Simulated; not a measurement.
S₂Sn

Input file:

```
crystal:
  periodic: [false, false, false]
  atoms:
    - {symbol: Sn, position_ang: [0.196731, -0.228819, 1.399466]}
    - {symbol: S, position_ang: [0.654627, 0.892037, -0.678444]}
    - {symbol: S, position_ang: [-0.851359, -0.663217, -0.721012]}
basis:
  gaussian: {orbitals: def2-TZVP, initial_orbitals: start.molden}
hamiltonian: {xc: pbe0, dispersion: d4}
output: {orbitals: {seedname: orbitals}}
```

Launched as:

```sh
dft run in.yaml --threads 4 --pin off --events-out ev --progress --plain --max-ram 3916MiB
```

Geometry: r2SCAN-D4/def2-TZVP; core potentials replace the inner electrons of Sn.

All numbers below come from RKS PBE0-D4/def2-TZVP.

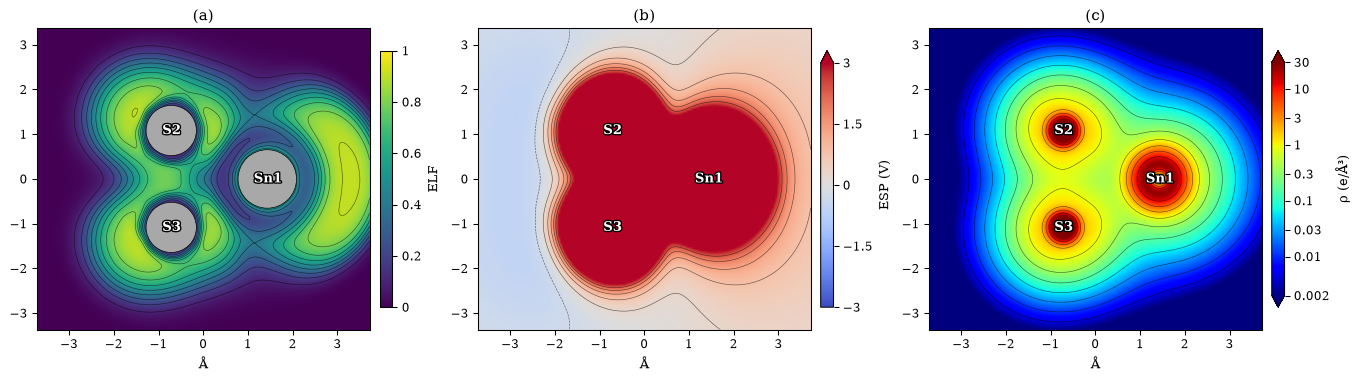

Figure 1. (a) ELF; (b) molecular electrostatic potential; (c) electron density on the molecular plane. Grey discs cover the atomic cores in the ELF map.

Q: Interpret the plot.

A:
- Atoms in the plane: Sn and S.
- S–S (2.17 Å): ρ is about 0.81 e/Å³ halfway; the ELF peaks at about 0.75 between the atoms (a covalent bond).
- Sn–S (2.40 Å): the density is about 0.55 e/Å³ at the midpoint; the ELF peaks at about 0.80 in the valence shell of S, 0.9 Å from its nucleus, and drops to about 0.20 between the two atoms.
- The ELF also peaks beside S3 and S2, away from the bonds: lone-pair regions.
- In this plane, outside the dense part of the molecule, the potential is most negative (−0.6 V) near S2 and S3.

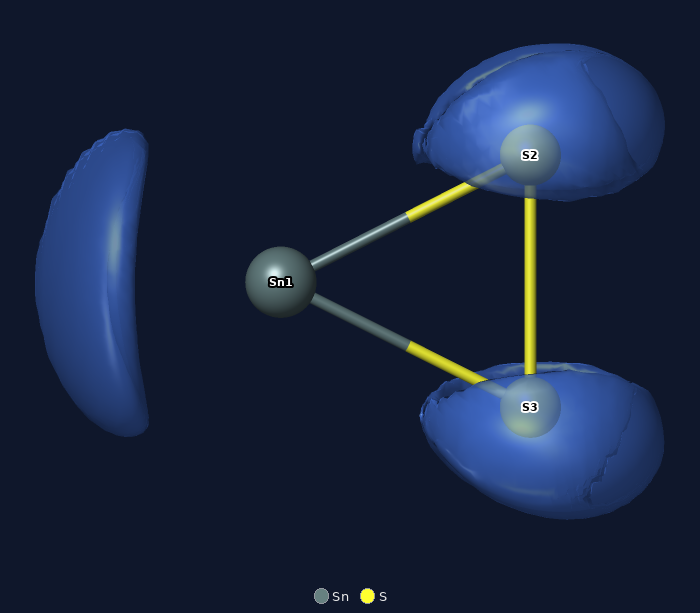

Figure 2. Isosurface of the ELF at 0.85 (blue), seen across its widest extent. Only the valence region is drawn (cores and ρ < 0.01 e/Å³ removed).

Q: Where are the electrons localised?

A: The ELF exceeds this value in one lobe on Sn, pointing away from the bonds (lone pairs) and two regions wrapped around S (the valence shell of each).

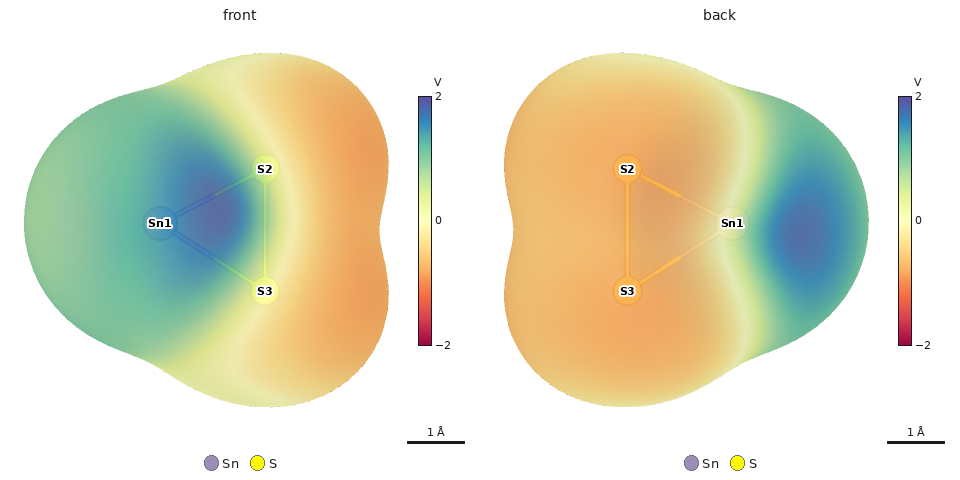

Figure 3. The molecular electrostatic potential painted on the density surface at 0.001 e/bohr³, seen from the front and from behind; red is negative and blue positive.

Q: Where is the surface potential most negative and most positive?

A: The most negative region (about −0.9 V) lies over S2 and S3, the most positive (about +1.8 V) over Sn1.

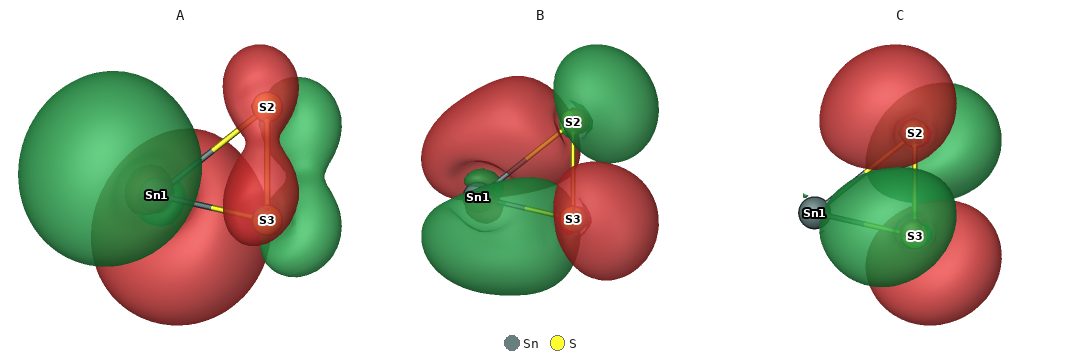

Figure 4. Three frontier orbitals at ±0.08 Å⁻³ᐟ² (green and red are the two phases), in no order.

Q: Order the three orbitals by energy and name them.

A: B is the HOMO−1 (−7.53 eV). It lies mainly on S2 (about 35 %), S3 (about 35 %) and Sn1 (about 30 %); it is symmetric in the molecular plane (an in-plane orbital: σ, lone-pair or in-plane π type). C is the HOMO (−5.97 eV). Its weight (Hirshfeld) is mainly on S2 (about 45 %) and S3 (about 45 %); it changes sign across the molecular plane (π type); π-antibonding (a node) across S2–S3. A is the LUMO (−2.88 eV). Its weight (Hirshfeld) is mainly on Sn1 (about 85 %), S2 (about 10 %) and S3 (about 10 %); it changes sign across the molecular plane (π type).

Q: What is the HOMO–LUMO gap?

A: 3.09 eV between the orbital energies.

Timing: the PBE0-D4/def2-TZVP single point behind this (3 atoms in its input) took 1.4 s on 4 threads of Arm Neoverse V2. The host was shared with other jobs. The program was a development build.
